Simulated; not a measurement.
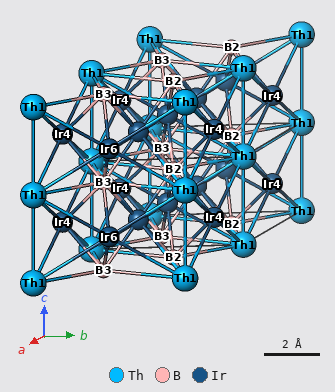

This is the input geometry for a relaxation of a crystal of ThB₂Ir₃ (built on the ThB2Ir3-type type) (coarse preliminary run). A ball-and-stick model of the cell of the calculation, repeated 2 × 1 × 2 with one cell outlined, seen slightly off an axis.

The calculation used an electronic-structure code, DFT PBEsol, scalar-relativistic, plane waves, PAW.

Input file:
```yaml
crystal:
  lattice:
    - [5.6217730409, 1.0e-10, 0.0]
    - [-2.8108865205, 4.8685982677, 0.0]
    - [0.0, 0.0, 3.3324151994]
  atoms:
    - { symbol: Th, position: [0.0, 0.0, 0.0] }
    - { symbol: B, position: [0.3333333333, 0.6666666667, 0.0] }
    - { symbol: B, position: [0.6666666667, 0.3333333333, 0.0] }
    - { symbol: Ir, position: [0.5, 0.0, 0.5] }
    - { symbol: Ir, position: [0.5, 0.5, 0.5] }
    - { symbol: Ir, position: [0.0, 0.5, 0.5] }
basis:
  ecutwfc: 420
  ecutrho_ratio: 4
kpoints:
  mp_grid: { grid: [4, 4, 6] }
hamiltonian:
  xc: pbesol
scf:
  occupations: { method: gaussian, width: 0.05 }
output:
  forces: true
  stress: true
  eigenvalues: true
relax:
  f_tol: 0.04
  max_steps: 40
  cell: { stress_tol: 0.4, fix: [volume] }
```

Run as
```bash
dft run input.yaml --threads 4 --pin off --max-ram 8192MiB --backend cpu --events-out ev --progress --plain --runs-dir out
```

> Where does the relaxation end?

After 1 accepted move (2 points after the start) the energy has fallen by 4.8 meV per cell of the calculation. All forces vanish by symmetry, so only the cell relaxes. Pressure: −22.97 GPa at the start and −22.84 GPa at the end. The SCF was repeated once at an unchanged geometry on a basis and grid sized afresh for the cell, which shifted the energy by less than 0.05 meV per cell of the calculation at most. No atom moves by more than 0.005 Å relative to the cell. The drawn cell changes at constant volume: a = b 5.622 → 5.592 Å (−0.5 %), c 3.332 → 3.368 Å (+1.1 %). Some distances before and after: Th1–Th1 3.332 → 3.368 Å, Th1–B2 3.246 → 3.228 Å, Ir4–Ir5 2.811 → 2.796 Å, B2–Ir4 2.326 → 2.333 Å. The space group stays P6/mmm (No. 191).

The end point in the same view:

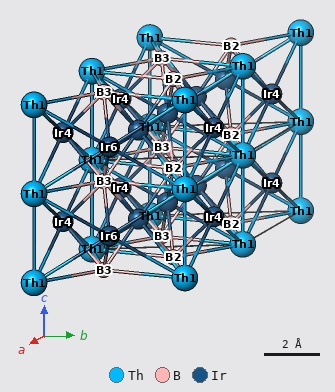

Timing: a run of the PBEsol fixed-volume relaxation behind this (6 atoms in its input) needed 4.1 s on 4 threads of Arm Neoverse V1, with a peak memory of 0.48 GiB. The host was shared, and the program was a development build.
